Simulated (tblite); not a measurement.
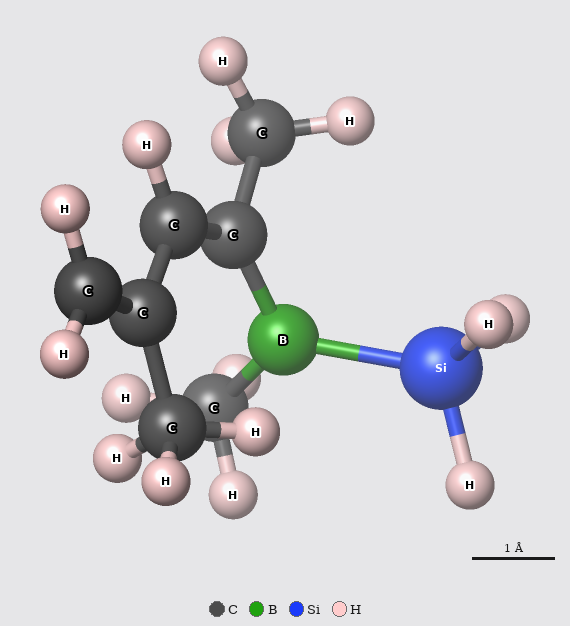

*The structure as given in the input (ball-and-stick view, seen at a tilt).*

Bond lengths as drawn: B–C 1.56 to 1.58 Å, B–Si 1.97 Å, C–C 1.34 to 1.51 Å, C–H 1.08 to 1.09 Å and H–Si 1.47 Å.

**Frequency calculation, with input and output: C$_{7}$H$_{15}$BSi**

System: C$_{7}$H$_{15}$BSi.
Method: GFN2-xTB harmonic vibrations, gas phase (tblite 0.8.0).

It belongs to a series of runs on one base structure; here: H on C replaced by isopropenyl.

The input:
```
{"job": {"kind": "ir", "xc": "GFN2-xTB", "basis": "xTB"}, "charge": 0, "multiplicity": 1}
C      2.717310     0.094200     1.993081
C      1.686020     0.207785     1.152906
C      1.177768     1.554757     0.735424
C      1.039986    -0.977505     0.619462
C     -0.041709    -1.008373    -0.172545
C     -0.609717    -2.348459    -0.578845
B     -0.878439     0.179782    -0.728494
C     -0.488299     0.821253    -2.119423
Si    -2.612893     0.609184     0.109701
H      3.212480     0.955522     2.408486
H      3.104615    -0.865471     2.291217
H      1.516922     1.787129    -0.272911
H      1.539726     2.329569     1.407819
H      0.086458     1.570019     0.734811
H      1.488893    -1.912525     0.938503
H     -0.680759    -2.420374    -1.664130
H      0.011551    -3.164102    -0.214279
H     -1.615708    -2.466159    -0.174495
H     -0.733170     1.879564    -2.196211
H      0.555036     0.690822    -2.402715
H     -1.084053     0.323582    -2.888118
H     -2.987695     2.029640     0.010619
H     -2.697273     0.281710     1.540890
H     -3.718784    -0.131788    -0.523197
```

The first line tells a small driver script what to run in tblite; the rest is the geometry in Å.

Run as:
```bash
OMP_NUM_THREADS=1 python <driver script> task.json out
```

Output:
```
mode    cm-1     km/mol
  1      33.2      0.66
  2      53.3      0.28
  3      68.8      2.71
  4     109.4      2.96
  5     113.7      0.55
  6     118.8      0.96
  7     128.5      1.69
  8     166.0      3.27
  9     175.2      0.80
 10     194.8      1.37
 11     200.8      1.18
 12     315.6     18.44
 13     322.7      5.36
 14     408.3      5.27
 15     458.4     19.24
 16     494.4     14.64
 17     506.3     10.87
 18     510.3     23.68
 19     559.8      0.80
 20     564.8      6.99
 21     687.1      0.26
 22     777.2     31.42
 23     804.9    234.81
 24     813.8    134.92
 25     819.3    306.50
 26     830.6    186.19
 27     864.6     25.83
 28     873.1      4.41
 29     892.5      0.81
 30     958.8      0.29
 31    1009.1      1.83
 32    1015.8     18.85
 33    1025.6      1.47
 34    1030.0     10.16
 35    1037.0      2.35
 36    1055.9     46.17
 37    1155.5      9.57
 38    1313.2      9.92
 39    1330.3      1.47
 40    1384.2     22.07
 41    1394.1      3.72
 42    1396.2      2.09
 43    1424.8      1.30
 44    1466.6      1.86
 45    1474.4      2.48
 46    1479.5      6.38
 47    1485.0      3.82
 48    1488.7      2.81
 49    1498.6      2.79
 50    1640.0     26.09
 51    1665.9     11.05
 52    2173.1    382.53
 53    2189.7    399.44
 54    2208.6    281.38
 55    2975.7     58.58
 56    2976.5      6.77
 57    2987.7     34.15
 58    3004.4     32.98
 59    3012.0     36.07
 60    3014.9     18.72
 61    3017.5     23.71
 62    3019.6     22.96
 63    3023.3     71.21
 64    3032.7     20.23
 65    3102.0     25.13
 66    3125.0     50.72
```

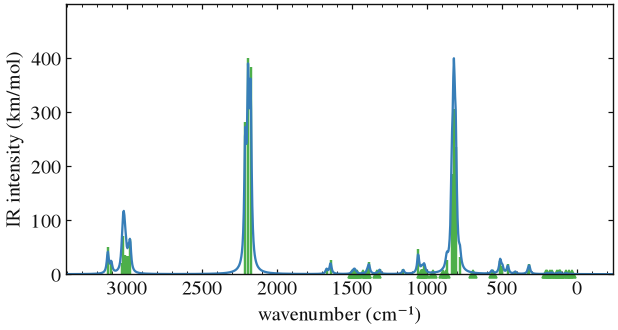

*Harmonic infrared spectrum, unscaled: sticks (degenerate modes added up, dark ones marked on the axis) with a Lorentzian envelope of 16 cm⁻¹ full width, scaled to the tallest stick.*

66 modes from 33 to 3125 cm⁻¹, none imaginary. The strongest line is at 2190 cm⁻¹ (399 km/mol).

Results in brief:

```csv
quantity,value
outcome,converged
total energy,−694.5964 eV
zero-point energy,120.7390 kcal/mol
hardware,"1 CPU thread, shared host"
wall time,1.2 s
peak memory,0.18 GiB
```

Hardware used: one thread of Arm Neoverse V1. The machine was shared with other jobs.
